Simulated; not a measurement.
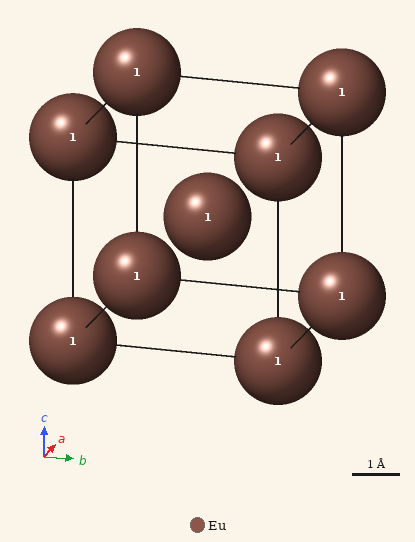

Fig. 1: The input geometry (spheres-only view of the cell 2 times as large as that of the calculation, set on its symmetry axes, seen at an oblique angle; atoms are numbered from 1 in the order of the input). An atom can appear more than once, as a periodic image.

Run report: Eu, single-point calculation

Eu (1 atom in the cell), computed with DFT PBE+U, scalar-relativistic, plane waves, PAW, Ueff = 6 eV on Eu f, spin-polarised.

It belongs to a series of runs on one base structure; here: states of the whole zone by energy, transport at constant relaxation time. Figures and captions count atoms from 1; the log counts them from 0 in places.

**Input**
```yaml
crystal:
  lattice:
    - [-2.305000149, 2.305000149, 2.305000149]
    - [2.305000149, -2.305000149, 2.305000149]
    - [2.305000149, 2.305000149, -2.305000149]
  atoms:
    - { symbol: Eu, position: [0.0, 0.0, 0.0], spin: 7.86 }
basis:
  ecutwfc: 420
  ecutrho_ratio: 4
kpoints:
  mp_grid: { grid: [10, 10, 10] }
hamiltonian:
  xc: pbe
  hubbard: { sites: [{ species: Eu, l: f, u_eff: 6.0 }] }
scf:
  occupations: { method: gaussian, width: 0.05 }
  lower_state_search: "off"
output:
  forces: true
  stress: true
  eigenvalues: true
  populations: true
  hubbard: { sites: [{ species: Eu, l: f }] }
  states_by_energy: { minimum_broadening: 0.05 }
magnetization:
  spin_polarized: true
checkpoint:
  read: start.run
  write: ck
  compress: false
  write_wavefunctions: false
  write_every: 100000
```

Machine: 4 threads of Arm Neoverse V1, 24 GiB of memory available, shared host.

Command:
```bash
dft run input.yaml --threads 4 --pin off --max-ram 9216MiB --backend cpu --events-out ev --progress --plain --runs-dir out
```

**The program's output**
```
Eu: projections on atomic orbitals take those of the free atom [Kr 4d10] 4f7 5s2 5p6 5d0 6s2, of charge +0.00 (hamiltonian.pseudopotentials.projection_atoms); the dataset's partial waves leave at most 1.0e-3 of an orbital's norm unspanned inside its sphere
Engine: dft, aarch64-unknown-linux-gnu
Pseudopotentials: kind: paw
Pseudopotential: Eu, paw, valence charge 17, recommended cutoff 420 eV (normal), Eu.paw
Functional definition: PBE
  parameter kappa = 0.804
  parameter beta = 0.06672455060314922
  exchange = pbe_x(kappa = kappa, mu = beta*pi^2/3)
  correlation = pbe_c(beta = beta)
Crystal: 1 atoms, lattice volume = 48.986 Å³
Basis set: ecut = 420 eV, 959 PW (Γ), exchange–correlation on 54×54×54 points (8 copies of the dense FFT grid, shifted against one another)
Bands: 17, of which v1, the nominal top of the filled ones, is band 9 counted from 1 (8 counted from 0)
Symmetry: 48 space group operations
Space group: Im-3m (ITA 229), of the structure as read, at distance tolerance 3.7e-5 Å
Magnetic group: BNS 229.140 (UNI 1642), of the structure as read, at distance tolerance 3.7e-5 Å
k-points: 47 of 1000
Non-local potential: Eu, projectors of the file, l = 0: 3, l = 1: 2, l = 2: 2, l = 3: 3
PAW form: soft (Blöchl's): semilocal exchange-correlation on the pseudo side does not see the compensation charge
PAW one-centre angular grid: Eu, 590 points (default); XC on 64 Gauss nodes
Initial density: read from a saved state, or passed on in memory by an earlier SCF of this step, an earlier step, the calling program or the single point that the run made first
Stability of the state it starts from, as read at its close in the collinear treatment: not read negative (Ritz values of 1 − χ₀K, real part plus size of imaginary part, from 0.40 to 0.46, by its mixing steps under the symmetry group of the SCF that read it); nothing settles its magnetic order
Starting moments: Σ|m| = 7.86 μB on 1 of 1 site; this step starts from the density that it was given
Initial wavefunctions: pseudopotential atomic-orbital guess
Functional: x = pbe(κ = 0.804, μ = 0.2195149727645171), c = pbe(β = 0.06672455060314922)
iter 1 solved again at ethr=1.38e-8 eV; its pass at ethr=3.10e-3 eV (dr2=2.34e-6 eV) is discarded
SCF iter   1: F=—  HF=-8766.299693 eV  |F-HF|=—  |Δ(HF+E_count)|=         —  Δρ=1.36e-7 (↑7.91e-8 ↓1.36e-7)  dr2=4.87e-12  dr2_m=2.41e-12  M=7.374 μB ∫|m|=7.374 μB  β_m=0.30  ethr=1.38e-8  ⟨swp⟩=3.6  Hψ=12265  notcnv=0
eigensolver tolerance schedule: the retry pair's looser diagonalisation over-reported the residual by 480534.12 of it (diagonalisation noise at an unbounded share of the residual, at the tolerance the schedule requests for it); recorded, not acted on — ethr = c·dr2/N_el stays at c = 1.0e-1
preconditioner: auto → Kerker (q_TF=auto, 2.287 Å⁻¹)  [metal: Δε(μ)=0.025 eV  Ē_g=13.999 eV  σ=0.050 eV  W_gap=0.26  n_scr=12 (ndim 8)  ℏωp=20.5 eV  f_vac=0.000  D(μ)=1.40/eV (n_scr^D=12)]
spin=Collinear: Kerker preconditioning applied to the charge; magnetization (m = ρ↑ − ρ↓) channel mixes plain (no charge-response kernel on spin).
SCF iter   2: F=-8766.299693 eV  HF=-8766.299693 eV  |F-HF|=3.64e-12  |Δ(HF+E_count)|=   3.72e-9  Δρ=5.74e-8 (↑4.70e-8 ↓5.74e-8)  dr2=1.94e-12  dr2_m=4.14e-13  M=7.374 μB ∫|m|=7.374 μB  ethr=1.00e-12  ⟨swp⟩=5.2  Hψ=5128  notcnv=0
SCF 1 converged in 2 iterations: F = -8766.299693 eV  dr2 = 1.94e-12
  greatest PAW one-centre occupation: 1.001 electrons in one spin orbital (limit 2), on the Eu atom at site 0 (counted from 0), in its partial waves of l = 0
NSCF: frozen V_eff on 8 k-points
SCF converged after 2 iterations
Magnetization: 7.3737 μB (12.1869 up, 4.8131 down)
Absolute magnetization: 7.3737 μB (∫|ρ↑−ρ↓|, with the PAW one-centre terms)
Spin contamination: 0.0045 ħ² per cell (⟨S²⟩ above its minimum at these occupations)
Per-site moments (μB) at R_I (Å): [(7.147023610958715, 1.6468556649277561)]
Free energy (F): -8766.299693 eV
Harris-Foulkes:  -8766.299693 eV  (|F-HF|=3.64e-12)
Internal energy: -8766.297946 eV  (E = F + TS)
E sigma→0 (E₀):  -8766.298819 eV
Entropy (-TS):   -0.001747 eV (-1.747 meV/atom)
Fermi energy:    7.663300 eV
--- Per-component energies (eV) ---
  E_band       = -86.144658
  E_kinetic    = 346.338385
  E_local      = -2305.715904  (includes V_loc(G=0)·N_el)
  E_nonlocal   = 483.349871
  E_hartree    = 919.717699
  E_xc         = -174.176060
  E_vxc        = -198.872173  (∫ρ·V_xc dr)
  E_hubbard    = 0.049412  (on-site DFT+U / exact-exchange correction)
  E_vhub       = -20.857425  (the Hubbard potential's part of the band-sum identity)
  E_paw        = -6393.273488  (= ΣΔE_a)
  E_vpaw       = -229.822854  (= ΣTr[D̂ρ^β])
  E_aug_tail   = -0.000000  (compensation charges beyond the density's cutoff)
  E_ewald      = -1642.587861
  E_smearing   = -0.001747  (= −TS)
  E_closure    = 0.000000  (closes the sum)
  Σ components = -8766.299693   (vs F -8766.299693, Δ=0.00e0)
--- Forces (eV/Å), atoms counted from 1 ---
  atom   1  Eu     0.00000000    -0.00000000     0.00000000
  max |Σ_I F_I| component: 4.63e-29 eV/Å
--- Stress (GPa, compression-positive) ---
       -0.376191       0.000000      -0.000000
        0.000000      -0.376191      -0.000000
       -0.000000       0.000000      -0.376191
  P = ⅓ Tr σ = -0.3762 GPa (-3.762 kbar)
--- Band table (eV; the first three rows and the last of 94) ---
  k-point 0 ↑: bands = ["-33.7224", "-12.4332", "-12.4332", "-12.4332", "3.5192", "4.6844", "4.6844", "4.6844", "4.8295", "4.8295", "4.8295", "4.8784", "9.4667", "9.4667", "9.4667", "10.9121", "10.9121"]
  k-point 1 ↑: bands = ["-33.7206", "-12.4607", "-12.4422", "-12.4333", "3.7165", "4.6889", "4.6925", "4.6956", "4.8207", "4.8248", "4.8264", "4.8669", "9.3209", "9.3825", "9.6726", "10.7227", "10.9219"]
  k-point 2 ↑: bands = ["-33.7162", "-12.5315", "-12.4655", "-12.4334", "4.2720", "4.6968", "4.7144", "4.7255", "4.8001", "4.8074", "4.8159", "4.8509", "8.9779", "8.9859", "10.2668", "10.6151", "10.9786"]
  k-point 46 ↓: bands = ["-30.4993", "-10.2598", "-10.2598", "-10.2598", "7.5897", "7.5897", "12.4855", "12.4855", "12.4855", "13.6871", "13.6871", "13.6871", "15.1971", "15.6075", "15.6204", "15.6204", "15.6204"]
Occupation matrices written to [file]
--- Löwdin populations: 1 site ---
  site symbol       q [e]    m [muB]
     0     Eu     16.9662     7.3653
  spilling = 0.001991 (of n_electrons = 17.000000)
--- Occupation matrices: 1 shell (run DFT+U table (all-electron-ortho-atomic); ε = 1.79e-6) ---
  Eu0 f_4F: site group Oh (m-3m)
  Eu0 f_4F up     Tr n = 6.9845  λ = 0.997 0.997 0.997 0.998 0.998 0.998 0.998  [3× z(x2-y2) 0.33 (T2u 1.00) T2u(1.00) | xyz 1.00 (A2u 1.00) A2u(1.00) | 3× z3 0.33 (T1u 1.00) T1u(1.00)]
  Eu0 f_4F dn     Tr n = 0.0010  λ = 0.000 0.000 0.000 0.000 0.000 0.000 0.000  [3× z(x2-y2) 0.33 (T2u 1.00) T2u(1.00) | 3× z3 0.33 (T1u 1.00) T1u(1.00) | xyz 1.00 (A2u 1.00) A2u(1.00)]
  Tr n, λ and their labels are of the run-group-symmetrised matrices; stabiliser: 48 of 96 elements of G0×{1,Θ} (closed), max defect 4.0e-15 at τ = 3.8e-7
```

**File populations.tsv**
```
# site	symbol	l	j	q_up	q_dn
# orbitals = lowdin
# n_electrons = 17.000000
# spilling = 0.001991
# projection_atom_Eu: [Kr 4d10] 4f7 5s2 5p6 5d0 6s2
0	Eu	0_5S	-	0.974787	0.977102
0	Eu	0_6S	-	0.425778	0.408628
0	Eu	1_5P	-	2.986129	2.973923
0	Eu	2_5D	-	0.792119	0.439636
0	Eu	3_4F	-	6.986917	0.001130
```

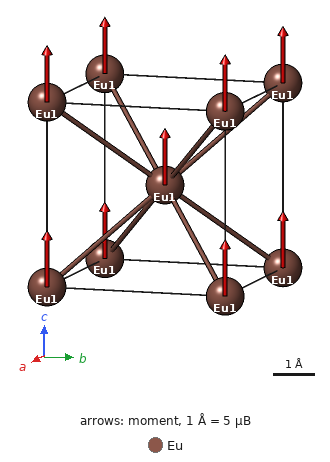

Fig. 2: Magnetic moments of the sites as red arrows (ball-and-stick view of the cell 2 times as large as that of the calculation, set on its symmetry axes, seen slightly off an axis; atoms are numbered from 1 in the order of the input); small moments hardly show. The run is collinear, so the axis drawn is arbitrary. Site moments: Eu1 (7.15 μB). They are counted near the atoms and needn't add up to the moment of the cell.

**Results in brief**

- outcome: converged
- space group (tolerance 0.01 Å): Im-3m (229)
- electrons treated: 17
- free energy: −8766.2997 eV
- Fermi energy: 7.663 eV
- gap on the k-point mesh: none (metallic)
- net moment of the cell: 7.37 μB
- integrated absolute moment: 7.37 μB
- pressure: −0.38 GPa
- largest force (length of the vector): under 0.001 eV/Å
- wall time: 69 s (CPU time 4.5 min)
- peak memory: 0.97 GiB

DFT+U on an f shell has many self-consistent states, and spin–orbit coupling is left out here.
